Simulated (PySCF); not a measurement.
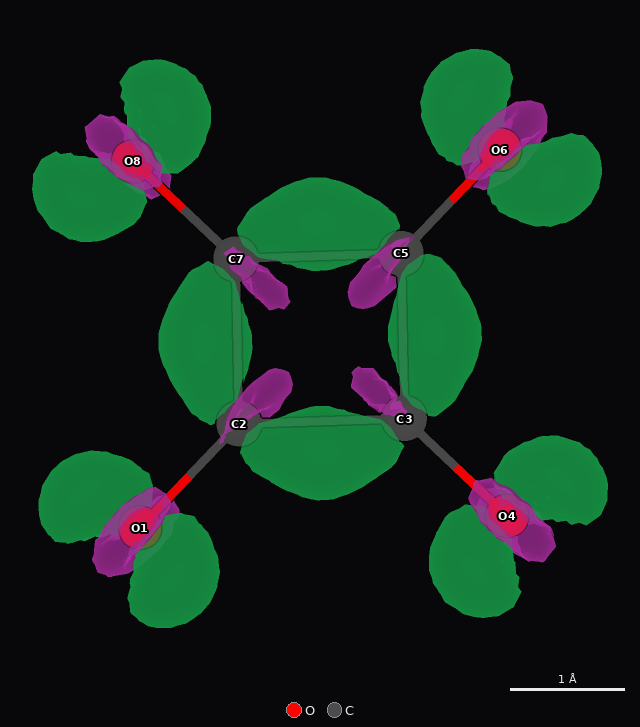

Figure. C₄O₄, charge −2, SMILES `O=C1C(=O)C([O-])=C1[O-]`. Fukui function f⁻ = ρ(N) − ρ(N−1) at fixed geometry, surfaces at ±0.04 e/Å³ (green positive, purple negative).

Method: HF/def2-SVPD; geometry: GFN2-xTB; program: PySCF. The highest occupied orbitals have positive energy: in the gas phase this ion holds its electrons only through the finite basis. This is a single-reference result, which may miss multireference character in this system. No frequency check shows the geometry to be a minimum.

Coordinates in Å:

```
O1       1.6263    1.6264    0.0000
C2       0.7330    0.7331    0.0000
C3      -0.7331    0.7330    0.0000
O4      -1.6264    1.6262    0.0000
C5      -0.7330   -0.7331    0.0000
O6      -1.6263   -1.6264    0.0000
C7       0.7331   -0.7330    0.0000
O8       1.6264   -1.6263    0.0000
```

Question: Which atoms respond most to the removal of an electron?

Answer: f⁻ (Hirshfeld-condensed) is largest on O1, O4, O6 and O8 (0.18 each); the vertical detachment energy is −0.64 eV (the stability of the anion's solution wasn't checked). Condensed values hint at sites of electrophilic attack but needn't mark the atom that reacts. Orbital relaxation makes it negative in places (0.23 e in all).

| atom | f⁻ | charge |
| --- | --- | --- |
| O1 | +0.18 | −0.55 |
| C2 | +0.07 | +0.05 |
| C3 | +0.07 | +0.05 |
| O4 | +0.18 | −0.55 |
| C5 | +0.07 | +0.05 |
| O6 | +0.18 | −0.55 |
| C7 | +0.07 | +0.05 |
| O8 | +0.18 | −0.55 |

Timing: the PySCF run behind this (8 atoms in its input) took 17 s on one thread of AMD EPYC 7R43 (Zen 3). The host was shared with other jobs.
